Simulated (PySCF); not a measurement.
Geometry relaxation, with input and output: NClO

- system: NClO (Nitrosyl chloride)
- method: PBE0-D3(BJ)/def2-SVP geometry optimisation, gas phase (PySCF 2.14.0)

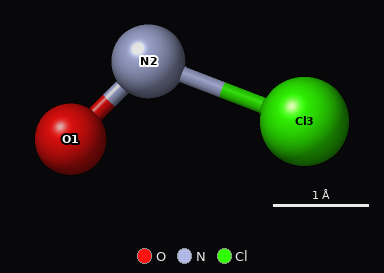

The input geometry (ball-and-stick view, seen on its broad side; atoms are numbered from 1 in the order of the input). Bond lengths as drawn: Cl–N 1.78 Å and N–O 1.16 Å.

## The input
```
{"job": {"xc": "PBE0", "basis": "def2-SVP", "d3": "d3bj", "grid": 1, "shake": 0.01, "kind": "geom"}, "charge": 0, "multiplicity": 1}
O     -1.102690    -0.325210     0.001820
N     -0.269360     0.479660    -0.014250
Cl     1.378070    -0.189390    -0.006750
```

The first line tells a small driver script what to run in PySCF; the rest is the geometry in Å.

Hardware: 1 CPU thread, shared host.

Command:
```bash
OMP_NUM_THREADS=1 python <driver script> task.json out
```

## Output
```
step   0  E = -589.54514105  max force = 0.041658
step   1  E = -589.54843296  max force = 0.033460
step   2  E = -589.55078661  max force = 0.004037
step   3  E = -589.55088503  max force = 0.001614
step   4  E = -589.55088960  max force = 0.000148
optimisation converged
```

## Trajectory as extended XYZ (Å, eV, eV/Å), 5 frames, from step=0 to step=4
```
3
Properties=species:S:1:pos:R:3:forces:R:3 step=0 energy=-16042.34041
O    -1.1027   -0.3252    0.0018    0.5069   0.7159  -0.0172
N    -0.2694    0.4797   -0.0143   -2.1421  -0.1686   0.0108
Cl    1.3781   -0.1894   -0.0067    1.6352  -0.5473   0.0063
3
Properties=species:S:1:pos:R:3:forces:R:3 step=1 energy=-16042.42999
O    -1.1287   -0.3175    0.0008    0.8954   0.6195  -0.0151
N    -0.2914    0.4734   -0.0141   -1.7206  -0.1924   0.0085
Cl    1.4262   -0.1908   -0.0058    0.8251  -0.4271   0.0066
3
Properties=species:S:1:pos:R:3:forces:R:3 step=2 energy=-16042.49403
O    -1.1279   -0.3191   -0.0014   -0.2076   0.0000  -0.0024
N    -0.3396    0.4915   -0.0145    0.0223  -0.0189   0.0022
Cl    1.4735   -0.2073   -0.0033    0.1853   0.0189   0.0002
3
Properties=species:S:1:pos:R:3:forces:R:3 step=3 energy=-16042.49671
O    -1.1385   -0.3148   -0.0024   -0.0830  -0.0726  -0.0012
N    -0.3429    0.4869   -0.0145    0.0483   0.0826   0.0005
Cl    1.4874   -0.2071   -0.0023    0.0347  -0.0100   0.0006
3
Properties=species:S:1:pos:R:3:forces:R:3 step=4 energy=-16042.49683
O    -1.1402   -0.3141   -0.0031   -0.0037  -0.0046  -0.0019
N    -0.3434    0.4874   -0.0145    0.0006   0.0076   0.0015
Cl    1.4896   -0.2082   -0.0016    0.0031  -0.0030   0.0004
```

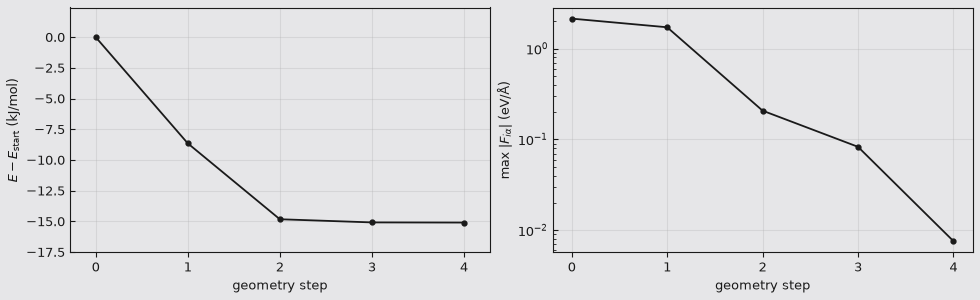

Progress of the relaxation, step by step (steps are counted from 0).

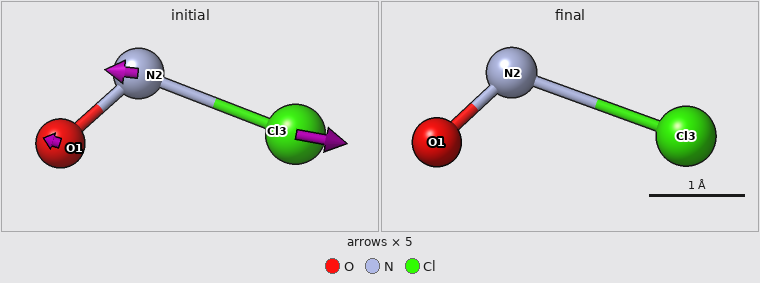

Before (left) and after (right) the relaxation, at one scale (ball-and-stick view, seen at a tilt). The pink arrows give the displacements, magnified 5 times. The energy falls by 15.1 kJ/mol in 4 geometry steps. The largest force component goes from 2.1 to 0.0076 eV/Å. The largest move after the best rigid fit is that of Cl3, 0.11 Å. Largest moves by element: Cl 0.11 Å, N 0.07 Å, O 0.04 Å. Distances before and after: N2–Cl3 1.778 → 1.961 Å, O1–N2 1.159 → 1.130 Å. (Atoms are counted from 1 in the order of the input.)

## Results in brief

```tsv
quantity	value
outcome	converged
total energy	−589.550890 hartree
dipole moment	1.66 D
point group	Cs
wall time	2.3 s
peak memory	0.26 GiB
```

Hardware: one thread of Arm Neoverse V2. The machine was shared with other jobs.
